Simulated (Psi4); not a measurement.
**C2HN (SMILES [CH]C#N), run twice**

Wanted: a single-point energy of C2HN, UMP3/def2-SVPD (fitted SCF).

The calculation is run with Psi4 1.11.

## Step 1: The molecule

C2HN: 4 atoms, total charge 0, spin state triplet. As SMILES, `[CH]C#N`. The shape is that of a GFN2-xTB optimisation.

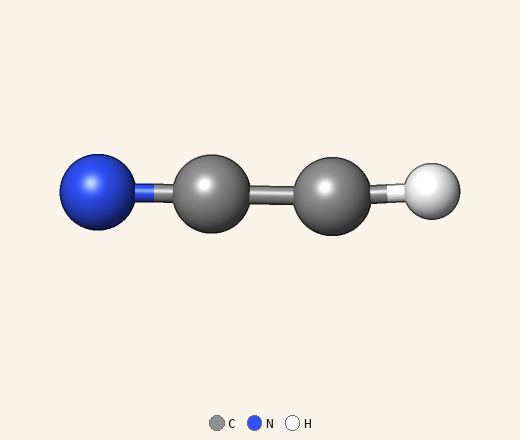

The structure, seen from a chosen angle (carbon grey, nitrogen blue, hydrogen white).

## Step 2: First attempt

File c2hn.in:

```
memory 1600 mb

molecule geom {
  0 3
  C      0.557530    -0.360710     0.113220
  C     -0.512560     0.297740    -0.082980
  N     -1.523420     0.914290    -0.264090
  H      1.478450    -0.851310     0.233850
  units angstrom
}

set globals {
  reference uhf
  scf_type df
  freeze_core true
  mp_type conv
  functional b3lyp
}

energy('mp3/def2-SVPD')
print_variables()
```

On the command line:

```bash
$ psi4 c2hn.in c2hn.out -n 1
```

c2hn.out:

```text
Psi4 1.11 release

Error: option FUNCTIONAL is not contained in the list of available options.

Did you mean?

RuntimeError:
Fatal Error: FUNCTIONAL is not a valid option.

Printing out the relevant lines from the Psithon --> Python processed input file:
    core.IO.set_default_namespace("geom")
    core.set_global_option("REFERENCE", "uhf")
    core.set_global_option("SCF_TYPE", "df")
    core.set_global_option("FREEZE_CORE", "true")
    core.set_global_option("MP_TYPE", "conv")
--> core.set_global_option("FUNCTIONAL", "b3lyp")
    energy('mp3/def2-SVPD')
    print_variables()

!----------------------------------------------------------------------------------!
!                                                                                  !
! Fatal Error: FUNCTIONAL is not a valid option.                                   !
!                                                                                  !
!----------------------------------------------------------------------------------!

    Psi4 run time: 0:00:00.07
```

It took 1.1 s on 1 thread of Intel Xeon 6975P-C (Granite Rapids), shared host; peak memory 0.14 GiB.

## Step 3: Diagnosis

The input was rejected.

The telling line is `Fatal Error: FUNCTIONAL is not a valid option.`. The fault: the input text is malformed or holds a word that the program doesn't know.

## Step 4: Try two

File calc.inp:

```
memory 1.6 GB

molecule molecule1 {
  0 3
  C      0.557530    -0.360710     0.113220
  C     -0.512560     0.297740    -0.082980
  N     -1.523420     0.914290    -0.264090
  H      1.478450    -0.851310     0.233850
}

set reference uhf
set scf_type df
set freeze_core true
set mp_type conv

e = energy('mp3/def2-SVPD')
print_variables()
```

On the command line:

```bash
$ psi4 calc.inp calc.out -n 1
```

calc.out:

```text
Psi4 1.11 release

   => Loading Basis Set <=

    Name: DEF2-SVPD
    Role: ORBITAL
    Keyword: BASIS

         ---------------------------------------------------------
                                   SCF
                              UHF Reference
                        1 Threads,   1525 MiB Core
         ---------------------------------------------------------

  ==> Geometry <==

    Molecular point group: c1
    Full point group: C1

    Geometry (in Angstrom), charge = 0, multiplicity = 3:

[... 96 lines left out ...]
   @DF-UHF iter   3:  -130.55744586545995   -2.92398e-02   1.16843e-03 DIIS/ADIIS
[... 7 lines left out ...]
   @DF-UHF iter  11:  -130.57630845970849   -2.21183e-08   4.75613e-07 DIIS
[... 10 lines left out ...]
   @S   Expected:                1.000000000E+00
[... 72 lines left out ...]
 Dipole X            :         -0.7813848            1.8528567            1.0714719
[... 91 lines left out ...]
  MAX_MOGRAD_CONVERGENCE        => (empty)
[... 101 lines left out ...]
	SCS-MP2-VDW Total Energy (a.u.)    :  -130.93115302937912
[... 44 lines left out ...]
  "MP2.5 TOTAL ENERGY"                     =>    -130.922482463014
[... 24 lines left out ...]
  "SOS-PI-MP2 TOTAL ENERGY"                =>    -130.913465536494
[... 2 lines left out ...]
  Array Variable Map:
  ----------------------------------------------------------------------------
  "CURRENT DIPOLE"                         =>       1.071471944324 ... 0.175214727710 1 by 3
  "SCF DIPOLE"                             =>       1.071471944324 ... 0.175214727710 1 by 3
  "SCF TOTAL ENERGIES"                     =>    -129.506234136101 ... -130.576308461401 1 by 15

    Psi4 run time: 0:00:03.66
```

Wall time 4.8 s (1 thread of Intel Xeon 6975P-C (Granite Rapids), shared host); peak memory 0.39 GiB.

## Step 5: What came out

At UMP3/def2-SVPD (fitted SCF):

| quantity | value |
| --- | --- |
| total energy | -130.93466 Eh |
| HOMO energy (Hartree–Fock orbitals) (highest over α and β) | -12.08 eV |
| LUMO energy (Hartree–Fock orbitals) (lowest over α and β) | 1.69 eV |
| correlation energy (3 core orbitals frozen) | -358.3 mEh |
| ⟨S²⟩ | 2.346 |

In words: ⟨S²⟩ is 2.35 where a pure triplet has 2.00: the reference is spin-contaminated.
